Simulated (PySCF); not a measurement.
## Geometry relaxation, with input and output: GeSiH6O (part 1 of 2)

GeSiH6O, SMILES [OH][GeH2][SiH3], computed with PBE0/def2-TZVP, RKS, dispersion D4 (PySCF 2.14.0).

The atoms were displaced at random from an optimised geometry. Figures and captions count atoms from 1; the log counts them from 0 in places.

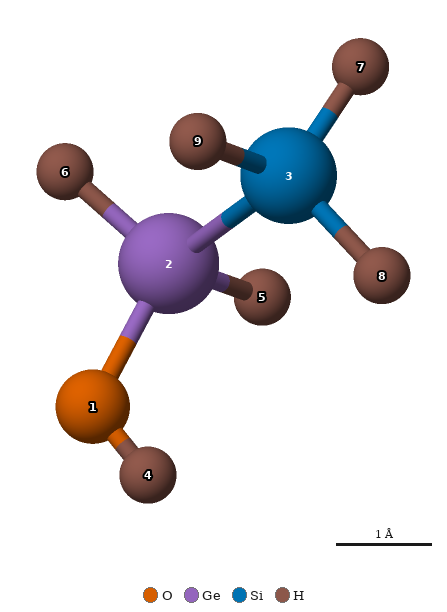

Figure 1. The input geometry (ball-and-stick view, seen at a tilt; atoms are numbered from 1 in the order of the input). Sticks mark near contacts.

The input (run.py):
```python
from pyscf import gto, dft
from pyscf.geomopt.geometric_solver import kernel as optimise

mol = gto.M(
    atom='input.xyz',
    charge=0,
    verbose=3,
    spin=0,
    max_memory=1860,
    basis='def2-tzvp',
)

calc0 = dft.RKS(mol, xc='pbe0')
calc0 = calc0.density_fit(auxbasis='def2-universal-jkfit')
calc0.max_cycle = 100
calc0.conv_tol = 1e-09
calc0.grids.level = 4
calc0.disp = 'd4'
converged, mol_eq = optimise(calc0, maxsteps=100)
print('converged:', converged)
print(mol_eq.tostring())

calc0.reset(mol_eq)
mol = mol_eq
calc0.kernel()
e_tot = calc0.e_tot
print(f'total energy: {e_tot:.8f} hartree')
```

File input.xyz:
```
9

O     -1.666544     0.982641    -0.886330
Ge     0.065306     0.925382    -0.489939
Si     0.550528    -0.978820     0.875031
H     -1.986390     0.272565    -1.431091
H      0.862513     0.796397    -1.845445
H      0.390856     2.196091     0.268009
H      1.960180    -1.120528     1.105067
H      0.032293    -2.277057     0.205397
H     -0.215748    -0.858006     2.208786
```

Hardware: 1 thread of Intel Xeon @ 2.70GHz, 189 GiB of memory available, shared host.

Launched with:
```bash
OMP_NUM_THREADS=1 python run.py
```

Log:
```
#|     Arguments passed to driver run_optimizer():      |#
customengine              <pyscf.geomopt.geometric_solver.PySCFEngine object>
maxiter                   100
----------------------------------------------------------
Custom engine selected.
Bonds will be generated from interatomic distances less than 1.20 times sum of covalent radii
27 internal coordinates being used (instead of 27 Cartesians)
Internal coordinate system (atoms numbered from 1):
Distance 1-2
Distance 1-4
Distance 2-3
Distance 2-5
Distance 2-6
Distance 3-7
Distance 3-8
Distance 3-9
Angle 2-1-4
Angle 1-2-3
Angle 1-2-5
Angle 1-2-6
Angle 3-2-5
Angle 3-2-6
Angle 5-2-6
Angle 2-3-7
Angle 2-3-8
Angle 2-3-9
Angle 7-3-8
Angle 7-3-9
Angle 8-3-9
Dihedral 4-1-2-3
Dihedral 4-1-2-5
Dihedral 4-1-2-6
Dihedral 1-2-3-7
Dihedral 1-2-3-8
Dihedral 1-2-3-9
Dihedral 5-2-3-7
Dihedral 5-2-3-8
Dihedral 5-2-3-9
Dihedral 6-2-3-7
Dihedral 6-2-3-8
Dihedral 6-2-3-9
Translation-X 1-9
Translation-Y 1-9
Translation-Z 1-9
Rotation-A 1-9
Rotation-B 1-9
Rotation-C 1-9
<class 'geometric.internal.Distance'> : 8
<class 'geometric.internal.Angle'> : 13
<class 'geometric.internal.Dihedral'> : 12
<class 'geometric.internal.TranslationX'> : 1
<class 'geometric.internal.TranslationY'> : 1
<class 'geometric.internal.TranslationZ'> : 1
<class 'geometric.internal.RotationA'> : 1
<class 'geometric.internal.RotationB'> : 1
<class 'geometric.internal.RotationC'> : 1
> ===== Optimization Info: ====
> Job type: Energy minimization
> Maximum number of optimization cycles: 100
> Initial / maximum trust radius (Angstrom): 0.100 / 0.300
> Convergence Criteria:
> Will converge when all 5 criteria are reached:
>  |Delta-E| < 1.00e-06
>  RMS-Grad  < 3.00e-04
>  Max-Grad  < 4.50e-04
>  RMS-Disp  < 1.20e-03
>  Max-Disp  < 1.80e-03
> === End Optimization Info ===

Geometry optimization cycle 1
Cartesian coordinates (Angstrom)
 Atom        New coordinates             dX        dY        dZ
   O  -1.666544   0.982641  -0.886330    0.000000  0.000000  0.000000
  Ge   0.065306   0.925382  -0.489939    0.000000 -0.000000  0.000000
  Si   0.550528  -0.978820   0.875031    0.000000  0.000000  0.000000
   H  -1.986390   0.272565  -1.431091    0.000000  0.000000  0.000000
   H   0.862513   0.796397  -1.845445    0.000000  0.000000  0.000000
   H   0.390856   2.196091   0.268009    0.000000  0.000000  0.000000
   H   1.960180  -1.120528   1.105067    0.000000  0.000000  0.000000
   H   0.032293  -2.277057   0.205397    0.000000  0.000000  0.000000
   H  -0.215748  -0.858006   2.208786    0.000000  0.000000  0.000000

WARN: Mole.unit (angstrom) is changed to Bohr

converged SCF energy = -2444.91138451042
--------------- DFRKS_Scanner gradients ---------------
         x                y                z
0 O     0.0031022365    -0.0112991426    -0.0070613295
1 Ge    -0.0082693907     0.0153049982     0.0118406465
2 Si     0.0374066000     0.0139135041    -0.0037667039
3 H    -0.0000317543     0.0073737750     0.0047444967
4 H     0.0035154652    -0.0037343730    -0.0084793906
5 H     0.0005335479    -0.0077297721    -0.0004676420
6 H    -0.0194100677     0.0012200171    -0.0041027813
7 H    -0.0066205487    -0.0157402167    -0.0063615919
8 H    -0.0102208824     0.0006879663     0.0136532432
----------------------------------------------
cycle 1: E = -2444.91138451  dE = -2444.91  norm(grad) = 0.0590832
Step    0 : Gradient = 1.969e-02/4.009e-02 (rms/max) Energy = -2444.9113845104
Hessian Eigenvalues: 2.30000e-02 2.30000e-02 5.00000e-02 ... 2.22491e-01 2.79675e-01 5.75889e-01

Geometry optimization cycle 2
Cartesian coordinates (Angstrom)
 Atom        New coordinates             dX        dY        dZ
   O  -1.670756   0.996591  -0.880005   -0.004212  0.013950  0.006325
  Ge   0.067800   0.902121  -0.498271    0.002494 -0.023261 -0.008332
  Si   0.526607  -1.000034   0.879900   -0.023921 -0.021214  0.004869
   H  -1.983352   0.274349  -1.426206    0.003038  0.001784  0.004885
   H   0.856293   0.804520  -1.819912   -0.006220  0.008123  0.025533
   H   0.374548   2.217160   0.234856   -0.016308  0.021069 -0.033153
   H   1.985918  -1.144171   1.130414    0.025738 -0.023643  0.025347
   H   0.034402  -2.236749   0.220872    0.002109  0.040308  0.015475
   H  -0.198962  -0.874812   2.167937    0.016786 -0.016806 -0.040849
converged SCF energy = -2444.91569780863
--------------- DFRKS_Scanner gradients ---------------
         x                y                z
0 O     0.0035629468    -0.0023459142    -0.0011814665
1 Ge    -0.0034988404     0.0030063591    -0.0014980045
2 Si     0.0019527404     0.0004980750    -0.0001853896
3 H    -0.0006314785     0.0012330165     0.0005702523
4 H    -0.0011357442    -0.0013001996     0.0009407971
5 H     0.0005422566    -0.0003086386     0.0013269438
6 H     0.0000611126    -0.0006896148    -0.0001186830
7 H    -0.0002213566     0.0006944782     0.0016952611
8 H    -0.0006273191    -0.0007880521    -0.0015452898
----------------------------------------------
cycle 2: E = -2444.91569781  dE = -0.0043133  norm(grad) = 0.00792303
Step    1 : Displace = 3.413e-02/4.726e-02 (rms/max) Trust = 1.000e-01 (=) Grad = 2.641e-03/4.850e-03 (rms/max) E (change) = -2444.9156978086 (-4.313e-03) Quality = 1.035
Hessian Eigenvalues: 2.29983e-02 2.30000e-02 5.00000e-02 ... 2.24007e-01 2.80276e-01 5.74176e-01

Geometry optimization cycle 3
Cartesian coordinates (Angstrom)
 Atom        New coordinates             dX        dY        dZ
   O  -1.672858   0.998778  -0.872614   -0.002103  0.002187  0.007391
  Ge   0.072659   0.895093  -0.499162    0.004859 -0.007027 -0.000892
  Si   0.518315  -1.005470   0.882701   -0.008292 -0.005436  0.002801
   H  -1.980565   0.271960  -1.417742    0.002787 -0.002390  0.008464
   H   0.866443   0.813587  -1.823060    0.010151  0.009067 -0.003148
   H   0.370710   2.218886   0.220066   -0.003839  0.001726 -0.014790
   H   1.980456  -1.138884   1.132787   -0.005462  0.005287  0.002373
   H   0.034304  -2.239781   0.208537   -0.000098 -0.003033 -0.012335
   H  -0.197404  -0.875135   2.177648    0.001559 -0.000323  0.009711
converged SCF energy = -2444.91591295547
--------------- DFRKS_Scanner gradients ---------------
         x                y                z
0 O     0.0012973266    -0.0004039191    -0.0001718653
1 Ge    -0.0013498934     0.0010224355    -0.0004456192
2 Si     0.0004953458     0.0003810729    -0.0001084125
3 H    -0.0002992412     0.0002467490     0.0000111429
4 H    -0.0001867279    -0.0004962113     0.0000169741
5 H    -0.0000139821    -0.0002178142     0.0004930324
6 H     0.0006012435    -0.0003303511     0.0000679684
7 H    -0.0001961455     0.0001525428     0.0006389090
8 H    -0.0003430342    -0.0003541335    -0.0004970088
----------------------------------------------
cycle 3: E = -2444.91591296  dE = -0.000215147  norm(grad) = 0.00273901
Step    2 : Displace = 1.096e-02/1.521e-02 (rms/max) Trust = 1.414e-01 (+) Grad = 9.130e-04/1.751e-03 (rms/max) E (change) = -2444.9159129555 (-2.151e-04) Quality = 1.345
Hessian Eigenvalues: 2.29489e-02 2.30010e-02 4.97887e-02 ... 2.17740e-01 2.73931e-01 5.75164e-01

Geometry optimization cycle 4
Cartesian coordinates (Angstrom)
 Atom        New coordinates             dX        dY        dZ
   O  -1.673505   0.997122  -0.868216   -0.000647 -0.001657  0.004397
  Ge   0.075933   0.892114  -0.498439    0.003273 -0.002979  0.000723
  Si   0.511864  -1.008137   0.883486   -0.006451 -0.002666  0.000786
   H  -1.976717   0.266028  -1.410764    0.003848 -0.005931  0.006978
   H   0.871193   0.818780  -1.821903    0.004750  0.005193  0.001157
   H   0.372049   2.221900   0.210866    0.001340  0.003015 -0.009200
   H   1.973438  -1.134813   1.132014   -0.007018  0.004071 -0.000773
   H   0.033528  -2.239665   0.198632   -0.000776  0.000116 -0.009905
   H  -0.196468  -0.874341   2.182718    0.000935  0.000794  0.005070
converged SCF energy = -2444.91595173707
--------------- DFRKS_Scanner gradients ---------------
         x                y                z
0 O    -0.0000049953     0.0002032728     0.0001311288
1 Ge     0.0001043314    -0.0002122135    -0.0002473209
2 Si     0.0000529735     0.0000760147     0.0000005579
3 H    -0.0000151335    -0.0000389148    -0.0000914158
4 H    -0.0000351793    -0.0000011821     0.0001027513
5 H    -0.0001080261     0.0000148849     0.0000661388
6 H     0.0000892378     0.0000059996     0.0000078248
7 H    -0.0000450823    -0.0000237837     0.0000472965
8 H    -0.0000334773    -0.0000233667    -0.0000118446
----------------------------------------------
cycle 4: E = -2444.91595174  dE = -3.87816e-05  norm(grad) = 0.000486905
Step    3 : Displace = 7.668e-03/9.993e-03 (rms/max) Trust = 2.000e-01 (+) Grad = 1.623e-04/3.422e-04 (rms/max) E (change) = -2444.9159517371 (-3.878e-05) Quality = 1.049
Hessian Eigenvalues: 2.27447e-02 2.30009e-02 4.94077e-02 ... 2.12613e-01 2.75743e-01 5.75432e-01

Geometry optimization cycle 5
Cartesian coordinates (Angstrom)
 Atom        New coordinates             dX        dY        dZ
   O  -1.673425   0.995864  -0.868001    0.000080 -0.001258  0.000215
  Ge   0.076147   0.892973  -0.497900    0.000214  0.000859  0.000540
  Si   0.510969  -1.007908   0.883342   -0.000895  0.000228 -0.000145
   H  -1.975753   0.263409  -1.409089    0.000964 -0.002619  0.001675
   H   0.871370   0.819297  -1.821887    0.000177  0.000517  0.000016
   H   0.373244   2.223251   0.209915    0.001194  0.001351 -0.000951
   H   1.972254  -1.135047   1.131819   -0.001184 -0.000234 -0.000195
   H   0.032899  -2.238566   0.196799   -0.000630  0.001099 -0.001833
   H  -0.196876  -0.874356   2.182862   -0.000408 -0.000015  0.000145
converged SCF energy = -2444.91595303899
--------------- DFRKS_Scanner gradients ---------------
         x                y                z
0 O    -0.0000450000     0.0000679020     0.0000613110
1 Ge     0.0000537710    -0.0001129421    -0.0000437238
2 Si     0.0000171175     0.0000044794     0.0000035412
3 H    -0.0000001316     0.0000078019    -0.0000502028
4 H     0.0000228317     0.0000086667    -0.0000130149
5 H    -0.0000371838     0.0000050160     0.0000305066
6 H    -0.0000009521     0.0000276947    -0.0000108702
7 H    -0.0000063897    -0.0000170565     0.0000169791
8 H     0.0000003334     0.0000092001     0.0000104414
----------------------------------------------
cycle 5: E = -2444.91595304  dE = -1.30191e-06  norm(grad) = 0.000188851
Step    4 : Displace = 1.673e-03/3.258e-03 (rms/max) Trust = 2.828e-01 (+) Grad = 6.295e-05/1.325e-04 (rms/max) E (change) = -2444.9159530390 (-1.302e-06) Quality = 1.414
Hessian Eigenvalues: 1.82353e-02 2.29979e-02 4.65640e-02 ... 2.07823e-01 2.74571e-01 5.75225e-01

Geometry optimization cycle 6
Cartesian coordinates (Angstrom)
 Atom        New coordinates             dX        dY        dZ
   O  -1.673188   0.994589  -0.867962    0.000237 -0.001276  0.000040
  Ge   0.076373   0.894169  -0.497530    0.000226  0.001196  0.000370
  Si   0.510345  -1.007388   0.883071   -0.000624  0.000520 -0.000271
   H  -1.974721   0.260196  -1.406779    0.001032 -0.003212  0.002310
   H   0.871279   0.819582  -1.821665   -0.000091  0.000285  0.000222
   H   0.374166   2.225094   0.208570    0.000922  0.001843 -0.001345
   H   1.971367  -1.135936   1.132017   -0.000887 -0.000889  0.000198
   H   0.032078  -2.236907   0.194645   -0.000820  0.001660 -0.002155
   H  -0.197723  -0.874627   2.182534   -0.000847 -0.000270 -0.000328
converged SCF energy = -2444.9159536682
--------------- DFRKS_Scanner gradients ---------------
         x                y                z
0 O    -0.0000094046    -0.0000490100     0.0000107616
1 Ge    -0.0000140373     0.0000110455     0.0000247926
2 Si    -0.0000303436    -0.0000375995    -0.0000024501
3 H     0.0000111243     0.0000384514    -0.0000194181
4 H     0.0000057586     0.0000079280    -0.0000101852
5 H     0.0000269802    -0.0000076868    -0.0000022127
6 H    -0.0000223650     0.0000242372    -0.0000135160
7 H     0.0000180838    -0.0000102634     0.0000020852
8 H     0.0000183453     0.0000237149     0.0000149027
----------------------------------------------
cycle 6: E = -2444.91595367  dE = -6.29215e-07  norm(grad) = 0.000108072
Step    5 : Displace = 2.035e-03/4.098e-03 (rms/max) Trust = 3.000e-01 (+) Grad = 3.602e-05/5.105e-05 (rms/max) E (change) = -2444.9159536682 (-6.292e-07) Quality = 1.223
Hessian Eigenvalues: 1.25378e-02 2.29979e-02 4.65048e-02 ... 2.11315e-01 2.75159e-01 5.77278e-01

Geometry optimization cycle 7
Cartesian coordinates (Angstrom)
 Atom        New coordinates             dX        dY        dZ
   O  -1.673024   0.994092  -0.868008    0.000164 -0.000497 -0.000046
  Ge   0.076579   0.894781  -0.497578    0.000207  0.000611 -0.000048
  Si   0.510232  -1.006978   0.882876   -0.000113  0.000410 -0.000194
   H  -1.974431   0.258339  -1.405039    0.000291 -0.001857  0.001740
   H   0.871424   0.819575  -1.821739    0.000146 -0.000007 -0.000074
   H   0.374168   2.226189   0.207642    0.000003  0.001095 -0.000928
   H   1.971073  -1.136667   1.132483   -0.000294 -0.000731  0.000466
   H   0.031661  -2.235749   0.193339   -0.000417  0.001158 -0.001306
   H  -0.198493  -0.874955   2.182031   -0.000770 -0.000328 -0.000503
converged SCF energy = -2444.91595390079
--------------- DFRKS_Scanner gradients ---------------
         x                y                z
0 O     0.0000018715    -0.0000650551     0.0000075802
1 Ge    -0.0000409911     0.0000415805     0.0000377485
2 Si    -0.0000436845    -0.0000334892    -0.0000045964
3 H     0.0000139551     0.0000355961    -0.0000159212
4 H     0.0000055722     0.0000007563    -0.0000133788
5 H     0.0000378845    -0.0000054720    -0.0000095692
6 H    -0.0000095980     0.0000106374    -0.0000068051
7 H     0.0000196521    -0.0000001394     0.0000026588
8 H     0.0000193886     0.0000164434     0.0000069253
----------------------------------------------
cycle 7: E = -2444.9159539  dE = -2.32587e-07  norm(grad) = 0.000130384
Step    6 : Displace = 1.262e-03/2.580e-03 (rms/max) Trust = 3.000e-01 (=) Grad = 4.346e-05/6.953e-05 (rms/max) E (change) = -2444.9159539008 (-2.326e-07) Quality = 1.517
Hessian Eigenvalues: 5.97178e-03 2.30025e-02 4.73600e-02 ... 2.06419e-01 2.77459e-01 5.75709e-01

Geometry optimization cycle 8
Cartesian coordinates (Angstrom)
 Atom        New coordinates             dX        dY        dZ
   O  -1.672731   0.993634  -0.868233    0.000292 -0.000458 -0.000225
  Ge   0.076988   0.895486  -0.497949    0.000409  0.000705 -0.000372
  Si   0.510219  -1.006363   0.882523   -0.000013  0.000615 -0.000353
   H  -1.974400   0.255646  -1.402075    0.000031 -0.002694  0.002964
   H   0.871848   0.819503  -1.822020    0.000424 -0.000072 -0.000281
   H   0.373675   2.227642   0.206178   -0.000494  0.001453 -0.001464
   H   1.970732  -1.137662   1.133386   -0.000341 -0.000995  0.000903
   H   0.031189  -2.234105   0.191381   -0.000472  0.001644 -0.001958
   H  -0.199904  -0.875464   2.181022   -0.001411 -0.000509 -0.001008
converged SCF energy = -2444.91595415269
--------------- DFRKS_Scanner gradients ---------------
         x                y                z
0 O     0.0000008768    -0.0000455305     0.0000215009
1 Ge    -0.0000351097     0.0000431906     0.0000209991
2 Si    -0.0000254351    -0.0000021229    -0.0000022676
3 H     0.0000143938     0.0000181861    -0.0000194557
4 H     0.0000012285    -0.0000095264    -0.0000026728
5 H     0.0000259144     0.0000012428    -0.0000152548
6 H     0.0000067505    -0.0000093090     0.0000032387
7 H     0.0000065958     0.0000053149    -0.0000015811
8 H     0.0000087523    -0.0000005256    -0.0000000154
----------------------------------------------
cycle 8: E = -2444.91595415  dE = -2.51902e-07  norm(grad) = 9.459e-05
Step    7 : Displace = 1.928e-03/4.055e-03 (rms/max) Trust = 3.000e-01 (=) Grad = 3.153e-05/5.949e-05 (rms/max) E (change) = -2444.9159541527 (-2.519e-07) Quality = 1.260
Hessian Eigenvalues: 4.11995e-03 2.30060e-02 4.81334e-02 ... 2.08265e-01 2.76919e-01 5.75382e-01

Geometry optimization cycle 9
Cartesian coordinates (Angstrom)
 Atom        New coordinates             dX        dY        dZ
   O  -1.672574   0.993624  -0.868574    0.000158 -0.000009 -0.000341
  Ge   0.077202   0.895638  -0.498347    0.000213  0.000152 -0.000398
  Si   0.510226  -1.006136   0.882275    0.000007  0.000226 -0.000248
   H  -1.974734   0.254426  -1.400481   -0.000335 -0.001220  0.001594
   H   0.872180   0.819518  -1.822313    0.000331  0.000015 -0.000293
   H   0.373179   2.228060   0.205567   -0.000496  0.000418 -0.000611
   H   1.970569  -1.137870   1.133842   -0.000163 -0.000208  0.000456
   H   0.031141  -2.233571   0.190569   -0.000048  0.000534 -0.000812
   H  -0.200729  -0.875616   2.180361   -0.000825 -0.000152 -0.000661
converged SCF energy = -2444.91595425781
--------------- DFRKS_Scanner gradients ---------------
         x                y                z
0 O    -0.0000069545    -0.0000213746     0.0000318916
1 Ge    -0.0000096452     0.0000223903     0.0000029193
2 Si    -0.0000009454     0.0000149139     0.0000026852
3 H     0.0000113250     0.0000085033    -0.0000215627
4 H     0.0000002074    -0.0000128716     0.0000021976
5 H     0.0000064696     0.0000057035    -0.0000131117
6 H     0.0000076607    -0.0000141984     0.0000054644
7 H    -0.0000040300     0.0000065542    -0.0000037377
8 H    -0.0000001322    -0.0000086793    -0.0000022918
```

Cost: the PySCF run behind this (9 atoms in its input) took 6 min of wall time on one thread of Intel Xeon at 2.7 GHz. The machine was shared with other jobs.
